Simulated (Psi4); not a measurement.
Run report: C2H4O, field calculation

- system: C2H4O
- method: SOGGA11/STO-3G, RKS, in an applied electric field (Psi4 1.11)

The geometry comes from this level: PBE0-D4/def2-TZVP.

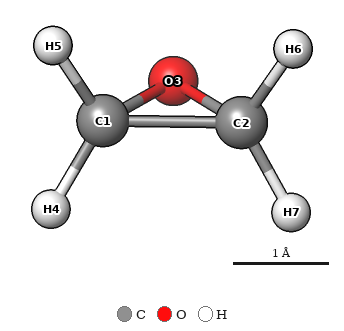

**Figure 1.** The structure as given in the input (ball-and-stick view, seen at a tilt; atoms are numbered from 1 in the order of the input). Bond lengths as drawn: C–C 1.46 Å, C–H 1.09 Å and C–O 1.42 Å.

### The input (input.inp)
```
memory 1.6 GB

molecule {
  C
  C 1 r2
  O 2 r3 1 a3
  H 1 r4 3 a4 2 d4
  H 1 r5 4 a5 3 d5
  H 2 r6 3 a6 1 d6
  H 2 r7 6 a7 3 d7

  r2 = 1.457967
  r3 = 1.415509
  a3 = 59.00454
  r4 = 1.086983
  a4 = 115.33863
  d4 = -110.54524
  r5 = 1.087037
  a5 = 115.62793
  d5 = 138.79592
  r6 = 1.087055
  a6 = 115.34416
  d6 = -110.54408
  r7 = 1.087032
  a7 = 115.62227
  d7 = 138.79474
  symmetry c1
  no_reorient
  no_com
}

set perturb_h true
set perturb_with dipole
set perturb_dipole [0.0, 0.0, 0.005]

e, wfn = energy('sogga11/STO-3G', return_wfn=True)
print_variables()
```

Launch command:
```bash
psi4 -i input.inp -o input.out -n 1
```

### What the program printed
```
Psi4 1.11 release

   => Loading Basis Set <=

    Name: STO-3G
    Role: ORBITAL
    Keyword: BASIS

         ---------------------------------------------------------
                                   SCF
                              RKS Reference
                        1 Threads,   1525 MiB Core
         ---------------------------------------------------------

  ==> Geometry <==

    Molecular point group: c1
    Full point group: C1

    Geometry (in Angstrom), charge = 0, multiplicity = 1:

       Center              X                  Y                   Z               Mass
    ------------   -----------------  -----------------  -----------------  -----------------
         C           -0.000001195566     0.420568099885    -0.728999565730    12.000000000000
         C           -0.000001195566     0.420568099885     0.728967434270    12.000000000000
         O           -0.000001195566    -0.792817692671     0.000022547804    15.994914619570
         H           -0.919924388752     0.641762482350    -1.264113017340     1.007825032230
         H            0.919998784521     0.641843257513    -1.264057301517     1.007825032230
         H            0.919947861814     0.641901150684     1.264125341316     1.007825032230
         H           -0.919974812297     0.641820595059     1.264069711335     1.007825032230

  Running in c1 symmetry.

  Rotational constants: A =      0.87024  B =      0.74566  C =      0.47952 [cm^-1]
  Rotational constants: A =  26089.03894  B =  22354.44866  C =  14375.63863 [MHz]
  Nuclear repulsion =   75.707401171449504

  Charge       = 0
  Multiplicity = 1
  Electrons    = 24
  Nalpha       = 12
  Nbeta        = 12

  ==> Algorithm <==

  SCF Algorithm Type is DF.
  DIIS enabled.
  MOM disabled.
  Fractional occupation disabled.
  Guess Type is SAD.
  Energy threshold   = 1.00e-06
  Density threshold  = 1.00e-06
  Integral threshold = 1.00e-12

  ==> Primary Basis <==

  Basis Set: STO-3G
    Blend: STO-3G
    Number of shells: 13
    Number of basis functions: 19
    Number of Cartesian functions: 19
    Spherical Harmonics?: true
    Max angular momentum: 1

  ==> DFT Potential <==

   => LibXC <=

    Version 7.1.2

   => Composite Functional: SOGGA11 <=

   SOGGA11 Exchange-Correlation Functional

    Deriv               =              1
    GGA                 =           TRUE
    Meta                =          FALSE

    Exchange Hybrid     =          FALSE
    MP2 Hybrid          =          FALSE

   => Exchange Functionals <=

    1.0000   XC_GGA_X_SOGGA11

   => Correlation Functionals <=

    1.0000   XC_GGA_C_SOGGA11

   => LibXC Density Thresholds  <==

    XC_GGA_C_SOGGA11:  1.00E-14
    XC_GGA_X_SOGGA11:  1.00E-15

   => Molecular Quadrature <=

    Radial Scheme          =       TREUTLER
    Pruning Scheme         =           NONE
    Nuclear Scheme         =       TREUTLER

    Blocking Scheme        =         OCTREE
    BS radius alpha        =              1
    Pruning alpha          =              1
    Radial Points          =             75
    Spherical Points       =            302
    Total Points           =         150078
    Total Blocks           =           1197
    Max Points             =            256
    Max Functions          =             19
    Weights Tolerance      =       1.00E-15

   => Loading Basis Set <=

    Name: (STO-3G AUX)
    Role: JKFIT
    Keyword: DF_BASIS_SCF

  ==> Integral Setup <==

  DFHelper Memory: AOs need 0.002 GiB; user supplied 1.041 GiB.
  SCF_SUBTYPE=INCORE selected. In-core MEM_DF algorithm will be used.
  Using in-core AOs.

  ==> MemDFJK: Density-Fitted J/K Matrices <==

    J tasked:                   Yes
    K tasked:                    No
    wK tasked:                   No
    Memory [MiB]:              1065
    Algorithm:                 Core
    Schwarz Cutoff:           1E-12
    Mask sparsity (%):       0.0000
    Fitting Condition:        1E-10

   => Auxiliary Basis Set <=

  Basis Set: (STO-3G AUX)
    Blend: DEF2-UNIVERSAL-JKFIT
    Number of shells: 99
    Number of basis functions: 299
    Number of Cartesian functions: 351
    Spherical Harmonics?: true
    Max angular momentum: 4

  Cached 100.0% of DFT collocation blocks in 0.077 [GiB].

  Perturbing V by 0.005000 mu(z).
  Minimum eigenvalue in the overlap matrix is 2.1852530746E-01.
  Reciprocal condition number of the overlap matrix is 8.9972822030E-02.
    Using symmetric orthogonalization.

  ==> Pre-Iterations <==

  SCF Guess: Superposition of Atomic Densities via on-the-fly atomic UHF (no occupation information).

   -------------------------
    Irrep   Nso     Nmo
   -------------------------
     A         19      19
   -------------------------
    Total      19      19
   -------------------------

  ==> Iterations <==

                           Total Energy        Delta E     RMS |[F,P]|

   @DF-RKS iter SAD:  -150.61641026618602   -1.50616e+02   0.00000e+00
   @DF-RKS iter   1:  -151.76791747661997   -1.15151e+00   9.04889e-03 ADIIS/DIIS
   @DF-RKS iter   2:  -151.74250931044392    2.54082e-02   1.46477e-02 ADIIS/DIIS
   @DF-RKS iter   3:  -151.78750216644383   -4.49929e-02   1.31355e-03 ADIIS/DIIS
   @DF-RKS iter   4:  -151.78792135770485   -4.19191e-04   3.12797e-04 ADIIS/DIIS
   @DF-RKS iter   5:  -151.78794772644420   -2.63687e-05   4.93809e-05 DIIS
   @DF-RKS iter   6:  -151.78794815245891   -4.26015e-07   2.41641e-05 DIIS
   @DF-RKS iter   7:  -151.78794828751433   -1.35055e-07   2.96212e-07 DIIS
  Energy and wave function converged.

  ==> Post-Iterations <==

   Electrons on quadrature grid:
      Ntotal   =   24.0000011669 ; deviation = 1.167e-06

    Orbital Energies [Eh]
    ---------------------

    Doubly Occupied:

       1A    -18.564324     2A     -9.797999     3A     -9.793693
       4A     -0.947964     5A     -0.560511     6A     -0.534436
       7A     -0.425548     8A     -0.371693     9A     -0.307022
      10A     -0.288006    11A     -0.201944    12A     -0.103986

    Virtual:

      13A      0.188539    14A      0.267047    15A      0.354502
      16A      0.371767    17A      0.396339    18A      0.459916
      19A      0.505124

    Final Occupation by Irrep:
              A
    DOCC [    12 ]
    NA   [    12 ]
    NB   [    12 ]

  @DF-RKS Final Energy:  -151.78794828751433

   => Energetics <=

    Nuclear Repulsion Energy =             75.7074011714495043
    One-Electron Energy =                -356.2963818171851926
    Two-Electron Energy =                 149.7628298411190997
    DFT Exchange-Correlation Energy =     -20.9617974828977722
    Empirical Dispersion Energy =           0.0000000000000000
    VV10 Nonlocal Energy =                  0.0000000000000000
    Total Energy =                       -151.7879482875143253

Computation Completed

Properties will be evaluated at   0.000000,   0.000000,   0.000000 [a0]

Properties computed using the SCF density matrix

 Multipole Moments:

 ------------------------------------------------------------------------------------
     Multipole            Electronic (a.u.)      Nuclear  (a.u.)        Total (a.u.)
 ------------------------------------------------------------------------------------

 L = 1.  Multiply by 2.5417464519 to convert [e a0] to [Debye]
 Dipole X            :         -0.0000449            0.0000445           -0.0000004
 Dipole Y            :         -1.9435461            2.4029817            0.4594356
 Dipole Z            :         -0.0780390            0.0000233           -0.0780157
 Magnitude           :                                                    0.4660123

 ------------------------------------------------------------------------------------

	total time  =          2 seconds =       0.03 minutes

  Variable Map:
  ----------------------------------------------------------------------------
  "CURRENT ENERGY"              =>    -151.787948287514
  "CURRENT REFERENCE ENERGY"    =>    -151.787948287514
  "DD SOLVATION ENERGY"         =>       0.000000000000
  "DFT FUNCTIONAL TOTAL ENERGY" =>    -151.787948287514
  "DFT TOTAL ENERGY"            =>    -151.787948287514
  "DFT VV10 ENERGY"             =>       0.000000000000
  "DFT XC ENERGY"               =>     -20.961797482898
  "GRID ELECTRONS ALPHA"        =>      12.000000583441
  "GRID ELECTRONS BETA"         =>      12.000000583441
  "GRID ELECTRONS TOTAL"        =>      24.000001166882
  "NUCLEAR REPULSION ENERGY"    =>      75.707401171450
  "ONE-ELECTRON ENERGY"         =>    -356.296381817185
  "PCM POLARIZATION ENERGY"     =>       0.000000000000
  "PE ENERGY"                   =>       0.000000000000
  "SCF ITERATION ENERGY"        =>    -151.787948287514
  "SCF ITERATIONS"              =>       7.000000000000
  "SCF TOTAL ENERGY"            =>    -151.787948287514
  "TWO-ELECTRON ENERGY"         =>     149.762829841119
  "XC GRID RADIAL POINTS"       =>      75.000000000000
  "XC GRID SPHERICAL POINTS"    =>     302.000000000000
  "XC GRID TOTAL POINTS"        =>  150078.000000000000

  Array Variable Map:
  ----------------------------------------------------------------------------
  "CURRENT DIPOLE"              =>      -0.000000408582 ... -0.078015712369 1 by 3
  "SCF DIPOLE"                  =>      -0.000000408582 ... -0.078015712369 1 by 3
  "SCF TOTAL ENERGIES"          =>    -150.616410266186 ... -151.787948287514 1 by 8

    Psi4 run time: 0:00:02.08
```

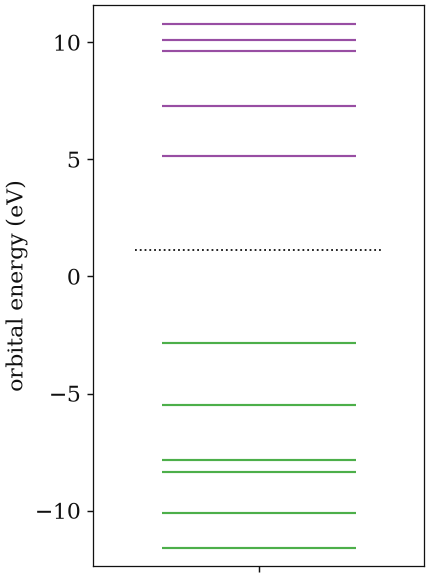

**Figure 2.** Orbital energies near the frontier; the dotted line parts filled from empty levels, and levels within 0.02 eV of each other stand side by side. Highest filled −2.83 eV, lowest empty 5.13 eV, 7.96 eV apart.

### Results in brief

| quantity | value |
| --- | --- |
| outcome | converged |
| total energy | −151.787948 hartree |
| basis functions | 19 |
| HOMO | −2.83 eV |
| LUMO | 5.13 eV |
| dipole moment | 1.18 D |
| hardware | 1 thread of Intel Xeon (Sapphire Rapids), 16 GiB of memory available, shared host |
| wall time | 3.3 s |
| peak memory | 0.28 GiB |
